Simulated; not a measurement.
SnH₄OBrCl: several calculations on one system

### Relaxation

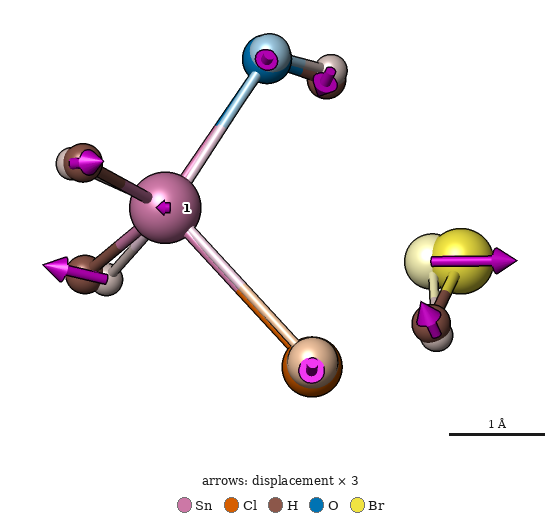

This is a relaxation of SnH4OBrCl. The starting structure is drawn faded, the final one solid; purple arrows show the displacements, magnified 3 times. The two geometries are superimposed by the best rigid fit.

The picture is a ball-and-stick view, seen from a free direction.

The run was meant to prepare an end point of a later path (reaction) calculation, from a guessed geometry; whether the relaxed structure still is that end point isn't judged here.

Level of theory: RKS PBE0-D4/def2-SVP.

Input
```yaml
crystal:
  periodic: [false, false, false]
  atoms:
    - { symbol: Sn, position_ang: [0.256357, 0.012614, -0.026387] }
    - { symbol: Cl, position_ang: [0.391819, 0.192595, 2.365431] }
    - { symbol: H, position_ang: [1.854352, -0.197803, -0.567514] }
    - { symbol: H, position_ang: [-0.608585, 1.394173, -0.525181] }
    - { symbol: O, position_ang: [-0.645608, -1.682672, -0.454333] }
    - { symbol: H, position_ang: [-1.566332, -1.675995, -0.15552] }
    - { symbol: Br, position_ang: [-3.283397, -0.227634, 1.313984] }
    - { symbol: H, position_ang: [-2.160705, -0.046279, 2.293821] }
basis:
  gaussian: { orbitals: def2-SVP }
hamiltonian:
  xc: pbe0
  dispersion: d4
relax:
  f_tol: 0.03
  max_steps: 50
```

Run as
```bash
dft run input.yaml --threads 4 --pin off --max-ram 5120MiB --backend cpu --events-out ev --progress --plain --runs-dir out
```

### Describe the change and its energy.

Over 6 accepted moves (7 points after the start) the energy falls by 7.87 kJ/mol. The largest force component goes from 1 to 0.027 eV/Å. The line search rejected the trial step at point 4 of the run, counted from 0. Br7 moves most after the best rigid fit: 0.33 Å. By element the largest moves are Br 0.33 Å, H 0.24 Å, Cl 0.22 Å, O 0.11 Å, Sn 0.05 Å. Some distances before and after: Br7–H8 1.501 → 1.442 Å, Sn1–Cl2 2.402 → 2.389 Å. The run took 19 s on 4 threads of Arm Neoverse V1, with other jobs on the host, peak memory 0.3 GiB.

Limits of the set-up: the start holds two separate molecules, 2.6 Å apart at their closest, whose relative position is a soft coordinate.

### Relaxation

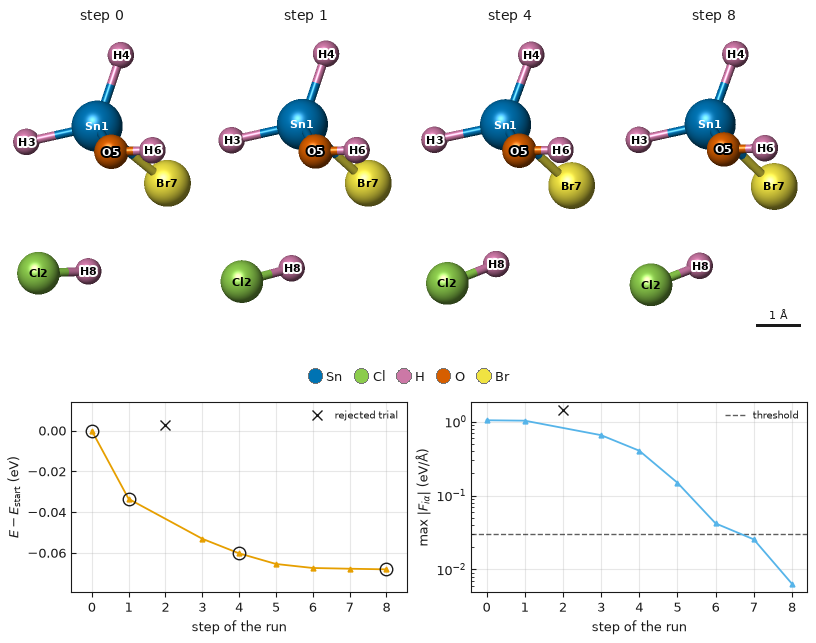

Frames of a relaxation of SnH$_{4}$OBrCl, marked on the history of the run. A ball-and-stick model, seen from a free direction.

The run was meant to prepare an end point of a later path (reaction) calculation, from a guessed geometry; whether the relaxed structure still is that end point isn't judged here.

Theory: RKS PBE0-D4/def2-SVP. Settings: no spin polarisation; force threshold 0.03 eV/Å; at most 50 steps.

What happens along the run?

Answer. Over 7 accepted moves (8 points after the start) the energy falls by 0.068 eV. The largest force component goes from 1 to 0.0064 eV/Å. The line search rejected the trial step at point 2 of the run, counted from 0. The largest move after the best rigid fit is that of Cl2, 0.31 Å. By element the largest moves are Cl 0.31 Å, Br 0.15 Å, H 0.13 Å, O 0.06 Å, Sn 0.05 Å. Near-neighbour distances that change, for instance: Sn1–Br7 2.572 → 2.523 Å, Cl2–H8 1.331 → 1.296 Å, Sn1–H4 1.714 → 1.709 Å. The run took 21 s on 4 threads of Arm Neoverse V1, with other jobs on the host, peak memory 0.3 GiB. From step 0 to 1: Cl2 moves most (0.19 Å), energy −0.033 eV. From step 1 to 4: H8 moves most (0.10 Å), energy −0.027 eV. From step 4 to 8: Cl2 moves most (0.07 Å), energy −0.008 eV.

Limits of the set-up: the start holds two separate molecules, 2.7 Å apart at their closest, whose relative position is a soft coordinate.

### Path

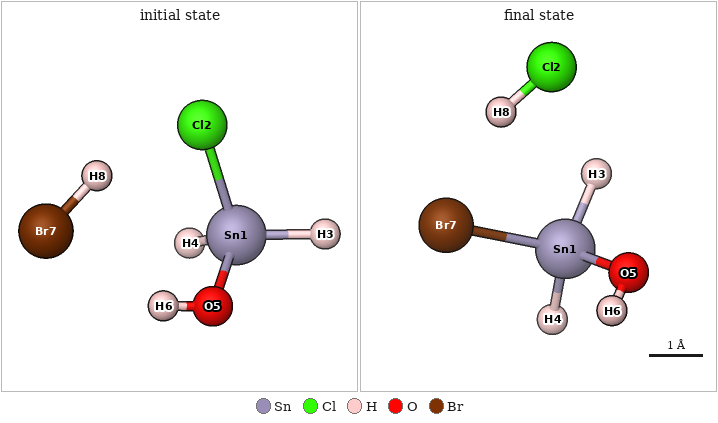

The two relaxed end points of a path for SnH4OBrCl, made up at the start of SnH3OCl and HBr. The picture is a ball-and-stick view, seen at a tilt.

The calculation used an electronic-structure code, RKS PBE0-D4/def2-SVP.

Set-up: 5 movable images; climbing image; force threshold 0.05 eV/Å; iteration limit 60.

Start:
```xyz
8

Sn    0.2860    0.0382   -0.0629
Cl    0.2099    0.3053    2.3099
H     1.9054   -0.3003   -0.4525
H    -0.4411    1.4480   -0.6939
O    -0.7140   -1.6040   -0.4741
H    -1.6295   -1.5500   -0.1616
Br   -3.3174   -0.4328    1.5685
H    -2.0615   -0.1355    2.2109
```

End:
```xyz
8

Sn   -0.4967    0.1738   -0.3610
Cl    0.0340   -0.6625    3.4354
H     0.9369    0.5185    0.4745
H    -0.8035    0.9605   -1.8474
O    -0.5412   -1.7860   -0.5816
H    -1.3823   -2.1110   -0.9242
Br   -2.4546    0.8239    1.0915
H    -1.0547   -0.1482    2.9570
```

Q: Predict the minimum-energy path and its barrier.

A: Forward barrier 0.71 eV, backward barrier 0.69 eV, with image 3 at the top; the reaction energy is +0.02 eV. Breaking: Br7–H8 (1.44 → 1.79 at the top → 2.53 Å), Sn1–Cl2 (2.39 → 2.68 at the top → 3.92 Å). Forming: Cl2–H8 (2.32 → 1.48 at the top → 1.30 Å), Sn1–Br7 (3.98 → 2.88 at the top → 2.52 Å). The band converged in 20 iterations. The largest component of the band force went from 13 to 0.045 eV/Å. The climbing image converged on the top of the path. Its vibrational analysis gives one imaginary mode (246i cm⁻¹), as a transition state must have.

Energies of the converged images:

| image | path (Å) | E (eV) |
| --- | --- | --- |
| 0 | 0.00 | 0.000 |
| 1 | 0.58 | 0.057 |
| 2 | 1.16 | 0.350 |
| 3 | 1.75 | 0.710 |
| 4 | 3.09 | 0.144 |
| 5 | 4.43 | 0.029 |
| 6 | 5.77 | 0.017 |

The geometry at the top of the path:

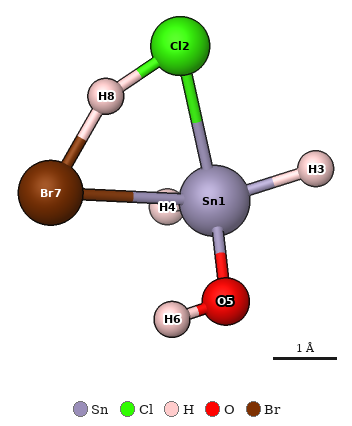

Limits of the set-up: the start holds two separate molecules, 2.3 Å apart at their closest, whose relative position is a soft coordinate.

Cost: 3.7 min on 4 threads of Arm Neoverse V1, on a shared host, peak memory 0.31 GiB.
